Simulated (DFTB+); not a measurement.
Geometry relaxation of CH$_{4}$BFSSi (part 2 of 2)

The same run, continued: CH$_{4}$BFSSi; GFN1-xTB, R-SCC, dispersion built in (DFTB+ 25.1). The geometry comes from this level: GFN2-xTB.

Geometry of the input (Å):
```
F  -2.2498  1.6205  -0.5854
B  -1.2470  0.7798  -0.3912
Si 0.4256  0.6694  0.6566
C  0.4726  -1.0341  -0.2620
S  -1.1079  -0.8125  -1.1957
H  0.4267  0.4459  2.1057
H  1.6160  1.4466  0.2980
H  0.3866  -1.9275  0.3505
H  1.2772  -1.1882  -0.9765
```

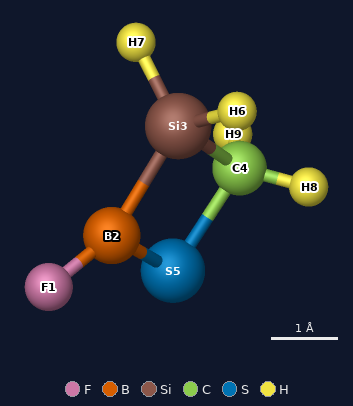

Fig. 1: The geometry at step 11 of the log (ball-and-stick view, seen at a tilt; atoms are numbered from 1 in the order of the input).

**The program's output, continued**
```
***  Geometry step: 11

 iSCC Total electronic   Diff electronic      SCC error
    1   -0.16519378E+02    0.00000000E+00    0.11546760E-01
    2   -0.16519418E+02    0.62705236E-03    0.28235612E-02
    3   -0.16519423E+02   -0.39908909E-04    0.18800713E-02
    4   -0.16519424E+02   -0.50781946E-05    0.14083153E-02
    5   -0.16519424E+02   -0.12098030E-05    0.27068862E-03
    6   -0.16519424E+02   -0.64687562E-08    0.49228128E-04
    7   -0.16519424E+02   -0.56251110E-08    0.22855252E-04
    8   -0.16519424E+02   -0.29832847E-09    0.90644239E-05

Total Energy:                      -16.4157306834 H         -446.6948 eV
Extrapolated to 0K:                -16.4157306834 H         -446.6948 eV
Total Mermin free energy:          -16.4157306834 H         -446.6948 eV
Force related energy:              -16.4157306834 H         -446.6948 eV

Maximal force component:             0.789121E-02
Averaged force norm:                 0.475623E-02

--------------------------------------------------------------------------------

***  Geometry step: 12

 iSCC Total electronic   Diff electronic      SCC error
    1   -0.16519931E+02    0.00000000E+00    0.10744549E-01
    2   -0.16519965E+02   -0.50642267E-03    0.26157198E-02
    3   -0.16519970E+02   -0.34619757E-04    0.17473774E-02
    4   -0.16519971E+02   -0.43204481E-05    0.13045946E-02
    5   -0.16519971E+02   -0.10565156E-05    0.24649732E-03
    6   -0.16519971E+02   -0.46195936E-08    0.41942779E-04
    7   -0.16519971E+02   -0.51370428E-08    0.22615316E-04
    8   -0.16519971E+02   -0.34454217E-09    0.85679867E-05

Total Energy:                      -16.4159021242 H         -446.6994 eV
Extrapolated to 0K:                -16.4159021242 H         -446.6994 eV
Total Mermin free energy:          -16.4159021242 H         -446.6994 eV
Force related energy:              -16.4159021242 H         -446.6994 eV

Maximal force component:             0.182291E-02
Averaged force norm:                 0.146693E-02

--------------------------------------------------------------------------------

***  Geometry step: 13

 iSCC Total electronic   Diff electronic      SCC error
    1   -0.16520930E+02    0.00000000E+00    0.23225534E-02
    2   -0.16520932E+02   -0.95876870E-03    0.14183839E-02
    3   -0.16520933E+02   -0.26782742E-05    0.63859552E-03
    4   -0.16520933E+02   -0.79804849E-06    0.31528641E-03
    5   -0.16520933E+02   -0.53856205E-07    0.14018189E-03
    6   -0.16520933E+02   -0.72707458E-08    0.29204569E-04
    7   -0.16520933E+02   -0.10424799E-08    0.94609436E-05

Total Energy:                      -16.4159438189 H         -446.7006 eV
Extrapolated to 0K:                -16.4159438189 H         -446.7006 eV
Total Mermin free energy:          -16.4159438189 H         -446.7006 eV
Force related energy:              -16.4159438189 H         -446.7006 eV

Maximal force component:             0.333472E-02
Averaged force norm:                 0.198102E-02

--------------------------------------------------------------------------------

***  Geometry step: 14

 iSCC Total electronic   Diff electronic      SCC error
    1   -0.16520713E+02    0.00000000E+00    0.54693744E-03
    2   -0.16520714E+02    0.21976177E-03    0.33390713E-03
    3   -0.16520714E+02   -0.14703420E-06    0.14905960E-03
    4   -0.16520714E+02   -0.43958913E-07    0.73098130E-04
    5   -0.16520714E+02   -0.29231089E-08    0.32573231E-04
    6   -0.16520714E+02   -0.40461501E-09    0.67958738E-05

Total Energy:                      -16.4159481733 H         -446.7007 eV
Extrapolated to 0K:                -16.4159481733 H         -446.7007 eV
Total Mermin free energy:          -16.4159481733 H         -446.7007 eV
Force related energy:              -16.4159481733 H         -446.7007 eV

Maximal force component:             0.236476E-02
Averaged force norm:                 0.147041E-02

--------------------------------------------------------------------------------

***  Geometry step: 15

 iSCC Total electronic   Diff electronic      SCC error
    1   -0.16520217E+02    0.00000000E+00    0.33255278E-02
    2   -0.16520220E+02    0.49637924E-03    0.20407344E-02
    3   -0.16520220E+02   -0.27407436E-05    0.93977726E-03
    4   -0.16520220E+02   -0.41065888E-06    0.34215342E-03
    5   -0.16520220E+02   -0.36941969E-07    0.93584907E-04
    6   -0.16520220E+02   -0.64125132E-08    0.24223145E-04
    7   -0.16520220E+02   -0.96099484E-09    0.58339847E-05

Total Energy:                      -16.4159793526 H         -446.7015 eV
Extrapolated to 0K:                -16.4159793526 H         -446.7015 eV
Total Mermin free energy:          -16.4159793526 H         -446.7015 eV
Force related energy:              -16.4159793526 H         -446.7015 eV

Maximal force component:             0.151712E-02
Averaged force norm:                 0.978413E-03

--------------------------------------------------------------------------------

***  Geometry step: 16

 iSCC Total electronic   Diff electronic      SCC error
    1   -0.16520286E+02    0.00000000E+00    0.40816191E-03
    2   -0.16520286E+02   -0.65304460E-04    0.24901479E-03
    3   -0.16520286E+02   -0.41548891E-07    0.11258311E-03
    4   -0.16520286E+02   -0.62843277E-08    0.40991161E-04
    5   -0.16520286E+02   -0.54805582E-09    0.11452987E-04
    6   -0.16520286E+02   -0.97486463E-10    0.28895782E-05

Total Energy:                      -16.4159799838 H         -446.7015 eV
Extrapolated to 0K:                -16.4159799838 H         -446.7015 eV
Total Mermin free energy:          -16.4159799838 H         -446.7015 eV
Force related energy:              -16.4159799838 H         -446.7015 eV

Maximal force component:             0.103189E-02
Averaged force norm:                 0.835569E-03

--------------------------------------------------------------------------------

***  Geometry step: 17

 iSCC Total electronic   Diff electronic      SCC error
    1   -0.16520036E+02    0.00000000E+00    0.58328766E-02
    2   -0.16520044E+02    0.24969902E-03    0.15574330E-02
    3   -0.16520045E+02   -0.76180603E-05    0.10324332E-02
    4   -0.16520045E+02   -0.13294223E-05    0.46347688E-03
    5   -0.16520045E+02   -0.23192048E-06    0.10631409E-03
    6   -0.16520045E+02   -0.23738096E-08    0.29685889E-04
    7   -0.16520045E+02   -0.11367689E-08    0.10986848E-04
    8   -0.16520045E+02   -0.82781781E-10    0.37435382E-05

Total Energy:                      -16.4159887841 H         -446.7018 eV
Extrapolated to 0K:                -16.4159887841 H         -446.7018 eV
Total Mermin free energy:          -16.4159887841 H         -446.7018 eV
Force related energy:              -16.4159887841 H         -446.7018 eV

Maximal force component:             0.242713E-02
Averaged force norm:                 0.146247E-02

--------------------------------------------------------------------------------

***  Geometry step: 18

 iSCC Total electronic   Diff electronic      SCC error
    1   -0.16520136E+02    0.00000000E+00    0.21718060E-02
    2   -0.16520137E+02   -0.91205076E-04    0.58055042E-03
    3   -0.16520138E+02   -0.10511117E-05    0.38640522E-03
    4   -0.16520138E+02   -0.18263661E-06    0.17323732E-03
    5   -0.16520138E+02   -0.32087982E-07    0.39023671E-04
    6   -0.16520138E+02   -0.33103476E-09    0.10787779E-04
    7   -0.16520138E+02   -0.15792523E-09    0.24419352E-05

Total Energy:                      -16.4159934459 H         -446.7019 eV
Extrapolated to 0K:                -16.4159934459 H         -446.7019 eV
Total Mermin free energy:          -16.4159934459 H         -446.7019 eV
Force related energy:              -16.4159934459 H         -446.7019 eV

Maximal force component:             0.143815E-02
Averaged force norm:                 0.864027E-03

--------------------------------------------------------------------------------

***  Geometry step: 19

 iSCC Total electronic   Diff electronic      SCC error
    1   -0.16519902E+02    0.00000000E+00    0.15186635E-02
    2   -0.16519903E+02    0.23554179E-03    0.11187434E-02
    3   -0.16519903E+02   -0.41485222E-06    0.53922137E-03
    4   -0.16519903E+02   -0.13612847E-06    0.24081002E-03
    5   -0.16519903E+02   -0.85516305E-09    0.41525179E-04
    6   -0.16519903E+02   -0.47524509E-08    0.19546095E-04
    7   -0.16519903E+02   -0.14838264E-09    0.25499030E-05

Total Energy:                      -16.4160057752 H         -446.7022 eV
Extrapolated to 0K:                -16.4160057752 H         -446.7022 eV
Total Mermin free energy:          -16.4160057752 H         -446.7022 eV
Force related energy:              -16.4160057752 H         -446.7022 eV

Maximal force component:             0.689202E-03
Averaged force norm:                 0.658618E-03

--------------------------------------------------------------------------------

***  Geometry step: 20

 iSCC Total electronic   Diff electronic      SCC error
    1   -0.16519496E+02    0.00000000E+00    0.24409018E-02
    2   -0.16519497E+02    0.40713074E-03    0.18025446E-02
    3   -0.16519497E+02   -0.10696392E-05    0.87158447E-03
    4   -0.16519497E+02   -0.35066052E-06    0.39063231E-03
    5   -0.16519497E+02   -0.19945929E-08    0.66503912E-04
    6   -0.16519497E+02   -0.12457722E-07    0.31505913E-04
    7   -0.16519497E+02   -0.37190517E-09    0.46200630E-05

Total Energy:                      -16.4159850014 H         -446.7017 eV
Extrapolated to 0K:                -16.4159850014 H         -446.7017 eV
Total Mermin free energy:          -16.4159850014 H         -446.7017 eV
Force related energy:              -16.4159850014 H         -446.7017 eV

Maximal force component:             0.306524E-02
Averaged force norm:                 0.202965E-02

--------------------------------------------------------------------------------

***  Geometry step: 21

 iSCC Total electronic   Diff electronic      SCC error
    1   -0.16519868E+02    0.00000000E+00    0.22391405E-02
    2   -0.16519868E+02   -0.37047223E-03    0.16517266E-02
    3   -0.16519869E+02   -0.88909572E-06    0.79388422E-03
    4   -0.16519869E+02   -0.29153286E-06    0.35456823E-03
    5   -0.16519869E+02   -0.14751826E-08    0.60650735E-04
    6   -0.16519869E+02   -0.10332968E-07    0.28098384E-04
    7   -0.16519869E+02   -0.30814817E-09    0.45539213E-05

Total Energy:                      -16.4160059643 H         -446.7023 eV
Extrapolated to 0K:                -16.4160059643 H         -446.7023 eV
Total Mermin free energy:          -16.4160059643 H         -446.7023 eV
Force related energy:              -16.4160059643 H         -446.7023 eV

Maximal force component:             0.783218E-03
Averaged force norm:                 0.741746E-03

Geometry converged

--------------------------------------------------------------------------------
--------------------------------------------------------------------------------
Pre-SCC initialisation                 +       0.04 ( 15.8%)       0.04 (  8.5%)
SCC                                    +       0.13 ( 53.3%)       0.36 ( 75.5%)
Post-SCC processing                    +       0.08 ( 30.5%)       0.07 ( 15.5%)
--------------------------------------------------------------------------------
Missing                                +       0.00 (  0.3%)       0.00 (  0.4%)
Total                                  =       0.25 (100.0%)       0.47 (100.0%)
--------------------------------------------------------------------------------
```

**Trajectory as extended XYZ (Å, eV, eV/Å), 22 frames, from step=0 to step=21**
```
9
Properties=species:S:1:pos:R:3 step=0 energy=-446.60131
F    -2.2498    1.6205   -0.5854
B    -1.2470    0.7798   -0.3912
Si    0.4256    0.6694    0.6566
C     0.4726   -1.0341   -0.2620
S    -1.1079   -0.8125   -1.1957
H     0.4267    0.4459    2.1057
H     1.6160    1.4466    0.2980
H     0.3866   -1.9275    0.3505
H     1.2772   -1.1882   -0.9765
9
Properties=species:S:1:pos:R:3 step=1 energy=-446.60758
F    -2.2942    1.6442   -0.6016
B    -1.2221    0.7959   -0.3656
Si    0.4280    0.6492    0.6467
C     0.4852   -1.0304   -0.2520
S    -1.1053   -0.8182   -1.1974
H     0.4284    0.4558    2.0988
H     1.6076    1.4481    0.3067
H     0.3890   -1.9440    0.3491
H     1.2834   -1.2006   -0.9847
9
Properties=species:S:1:pos:R:3 step=2 energy=-446.63079
F    -2.2742    1.6335   -0.5943
B    -1.2333    0.7886   -0.3771
Si    0.4269    0.6583    0.6512
C     0.4795   -1.0321   -0.2565
S    -1.1065   -0.8156   -1.1966
H     0.4276    0.4513    2.1019
H     1.6114    1.4474    0.3028
H     0.3879   -1.9365    0.3497
H     1.2806   -1.1950   -0.9810
9
Properties=species:S:1:pos:R:3 step=3 energy=-446.66031
F    -2.2876    1.6355   -0.6021
B    -1.2414    0.8122   -0.3693
Si    0.4343    0.6454    0.6487
C     0.4902   -1.0386   -0.2527
S    -1.1024   -0.8117   -1.1919
H     0.4284    0.4593    2.0962
H     1.6042    1.4488    0.3094
H     0.3907   -1.9464    0.3467
H     1.2836   -1.2045   -0.9848
9
Properties=species:S:1:pos:R:3 step=4 energy=-446.66755
F    -2.3093    1.6387   -0.6147
B    -1.2546    0.8504   -0.3567
Si    0.4461    0.6245    0.6447
C     0.5076   -1.0490   -0.2466
S    -1.0959   -0.8054   -1.1843
H     0.4298    0.4722    2.0869
H     1.5926    1.4509    0.3201
H     0.3953   -1.9624    0.3417
H     1.2884   -1.2199   -0.9910
9
Properties=species:S:1:pos:R:3 step=5 energy=-446.67049
F    -2.3019    1.6376   -0.6104
B    -1.2501    0.8373   -0.3610
Si    0.4420    0.6317    0.6461
C     0.5016   -1.0454   -0.2487
S    -1.0981   -0.8076   -1.1869
H     0.4293    0.4678    2.0901
H     1.5966    1.4502    0.3164
H     0.3937   -1.9569    0.3434
H     1.2868   -1.2146   -0.9889
9
Properties=species:S:1:pos:R:3 step=6 energy=-446.68603
F    -2.3178    1.6347   -0.6226
B    -1.2622    0.8513   -0.3614
Si    0.4367    0.6189    0.6353
C     0.5115   -1.0736   -0.2573
S    -1.0841   -0.7587   -1.1504
H     0.4299    0.4837    2.0875
H     1.5885    1.4590    0.3275
H     0.4041   -1.9775    0.3346
H     1.2935   -1.2378   -0.9931
9
Properties=species:S:1:pos:R:3 step=7 energy=-446.69327
F    -2.3119    1.6358   -0.6181
B    -1.2577    0.8462   -0.3612
Si    0.4386    0.6236    0.6393
C     0.5079   -1.0632   -0.2541
S    -1.0893   -0.7767   -1.1639
H     0.4297    0.4778    2.0884
H     1.5914    1.4558    0.3234
H     0.4003   -1.9700    0.3378
H     1.2910   -1.2293   -0.9916
9
Properties=species:S:1:pos:R:3 step=8 energy=-446.67711
F    -2.3227    1.6350   -0.6258
B    -1.2399    0.8512   -0.3465
Si    0.4227    0.6313    0.6330
C     0.5060   -1.0596   -0.2540
S    -1.0907   -0.7618   -1.1565
H     0.4286    0.4877    2.0912
H     1.5889    1.4645    0.3285
H     0.4071   -1.9958    0.3319
H     1.3000   -1.2525   -1.0016
9
Properties=species:S:1:pos:R:3 step=9 energy=-446.69687
F    -2.3152    1.6355   -0.6204
B    -1.2524    0.8477   -0.3569
Si    0.4339    0.6259    0.6374
C     0.5073   -1.0622   -0.2541
S    -1.0897   -0.7723   -1.1617
H     0.4293    0.4808    2.0892
H     1.5907    1.4584    0.3249
H     0.4023   -1.9776    0.3361
H     1.2937   -1.2362   -0.9946
9
Properties=species:S:1:pos:R:3 step=10 energy=-446.69943
F    -2.3134    1.6320   -0.6212
B    -1.2523    0.8539   -0.3533
Si    0.4323    0.6310    0.6392
C     0.5091   -1.0637   -0.2536
S    -1.0916   -0.7710   -1.1623
H     0.4284    0.4844    2.0897
H     1.5891    1.4614    0.3264
H     0.4046   -1.9838    0.3313
H     1.2938   -1.2442   -0.9961
9
Properties=species:S:1:pos:R:3 step=11 energy=-446.69479
F    -2.3104    1.6263   -0.6226
B    -1.2522    0.8641   -0.3474
Si    0.4297    0.6393    0.6420
C     0.5121   -1.0662   -0.2529
S    -1.0948   -0.7690   -1.1633
H     0.4269    0.4901    2.0904
H     1.5864    1.4664    0.3288
H     0.4084   -1.9938    0.3237
H     1.2941   -1.2571   -0.9987
9
Properties=species:S:1:pos:R:3 step=12 energy=-446.69945
F    -2.3131    1.6316   -0.6213
B    -1.2523    0.8547   -0.3528
Si    0.4321    0.6316    0.6394
C     0.5093   -1.0639   -0.2536
S    -1.0919   -0.7709   -1.1624
H     0.4283    0.4848    2.0897
H     1.5889    1.4618    0.3266
H     0.4049   -1.9846    0.3308
H     1.2938   -1.2451   -0.9963
9
Properties=species:S:1:pos:R:3 step=13 energy=-446.70059
F    -2.3146    1.6322   -0.6220
B    -1.2513    0.8539   -0.3525
Si    0.4360    0.6328    0.6426
C     0.5124   -1.0674   -0.2534
S    -1.0913   -0.7681   -1.1604
H     0.4260    0.4903    2.0911
H     1.5864    1.4672    0.3282
H     0.4072   -1.9873    0.3215
H     1.2891   -1.2537   -0.9952
9
Properties=species:S:1:pos:R:3 step=14 energy=-446.70071
F    -2.3142    1.6321   -0.6219
B    -1.2515    0.8541   -0.3526
Si    0.4351    0.6325    0.6419
C     0.5117   -1.0666   -0.2534
S    -1.0914   -0.7688   -1.1609
H     0.4265    0.4890    2.0908
H     1.5870    1.4660    0.3278
H     0.4066   -1.9866    0.3237
H     1.2902   -1.2517   -0.9954
9
Properties=species:S:1:pos:R:3 step=15 energy=-446.70155
F    -2.3146    1.6328   -0.6218
B    -1.2508    0.8532   -0.3526
Si    0.4379    0.6299    0.6422
C     0.5109   -1.0641   -0.2527
S    -1.0892   -0.7679   -1.1588
H     0.4245    0.4938    2.0932
H     1.5858    1.4715    0.3290
H     0.4073   -1.9910    0.3184
H     1.2882   -1.2582   -0.9970
9
Properties=species:S:1:pos:R:3 step=16 energy=-446.70157
F    -2.3145    1.6327   -0.6218
B    -1.2509    0.8533   -0.3526
Si    0.4375    0.6302    0.6422
C     0.5110   -1.0644   -0.2527
S    -1.0894   -0.7680   -1.1591
H     0.4248    0.4932    2.0930
H     1.5859    1.4709    0.3288
H     0.4072   -1.9905    0.3190
H     1.2884   -1.2574   -0.9968
9
Properties=species:S:1:pos:R:3 step=17 energy=-446.70181
F    -2.3112    1.6315   -0.6204
B    -1.2510    0.8560   -0.3511
Si    0.4384    0.6282    0.6416
C     0.5117   -1.0666   -0.2534
S    -1.0882   -0.7705   -1.1596
H     0.4228    0.4981    2.0959
H     1.5850    1.4768    0.3301
H     0.4057   -1.9933    0.3164
H     1.2870   -1.2603   -0.9995
9
Properties=species:S:1:pos:R:3 step=18 energy=-446.70194
F    -2.3125    1.6320   -0.6209
B    -1.2510    0.8550   -0.3516
Si    0.4380    0.6290    0.6418
C     0.5115   -1.0658   -0.2532
S    -1.0887   -0.7696   -1.1594
H     0.4235    0.4963    2.0948
H     1.5853    1.4746    0.3296
H     0.4062   -1.9923    0.3174
H     1.2875   -1.2592   -0.9985
9
Properties=species:S:1:pos:R:3 step=19 energy=-446.70227
F    -2.3117    1.6324   -0.6201
B    -1.2485    0.8544   -0.3504
Si    0.4385    0.6283    0.6418
C     0.5123   -1.0685   -0.2541
S    -1.0886   -0.7704   -1.1598
H     0.4222    0.4997    2.0960
H     1.5841    1.4781    0.3306
H     0.4048   -1.9939    0.3166
H     1.2868   -1.2602   -1.0005
9
Properties=species:S:1:pos:R:3 step=20 energy=-446.70171
F    -2.3104    1.6333   -0.6189
B    -1.2446    0.8533   -0.3483
Si    0.4392    0.6273    0.6417
C     0.5138   -1.0729   -0.2557
S    -1.0886   -0.7717   -1.1604
H     0.4201    0.5052    2.0979
H     1.5821    1.4838    0.3323
H     0.4024   -1.9965    0.3153
H     1.2858   -1.2617   -1.0038
9
Properties=species:S:1:pos:R:3 step=21 energy=-446.70228
F    -2.3115    1.6325   -0.6200
B    -1.2482    0.8543   -0.3502
Si    0.4386    0.6282    0.6418
C     0.5125   -1.0689   -0.2543
S    -1.0886   -0.7705   -1.1599
H     0.4220    0.5002    2.0961
H     1.5839    1.4786    0.3308
H     0.4046   -1.9941    0.3165
H     1.2867   -1.2603   -1.0008
```

**Summary**

```json
{"quantity": "outcome", "value": "converged"}
{"quantity": "total energy", "value": "−16.416006 hartree"}
{"quantity": "basis functions", "value": "38"}
{"quantity": "largest force", "value": "0.053 eV/Å"}
{"quantity": "HOMO", "value": "−11.23 eV"}
{"quantity": "LUMO", "value": "−7.66 eV"}
{"quantity": "dipole moment", "value": "1.90 D"}
{"quantity": "hardware", "value": "1 thread of Intel Xeon (Sapphire Rapids), 16 GiB of memory available, shared host"}
{"quantity": "peak memory", "value": "0.072 GiB"}
```

**Remarks**

Settings chosen away from the usual ones: optimiser.

The DFTB+ run behind this (9 atoms in its input) took 0.5 s on one thread of Intel Xeon Platinum 8488C (Sapphire Rapids). The command was `dftb+ > output.log`. The machine was shared, so the time is rough.
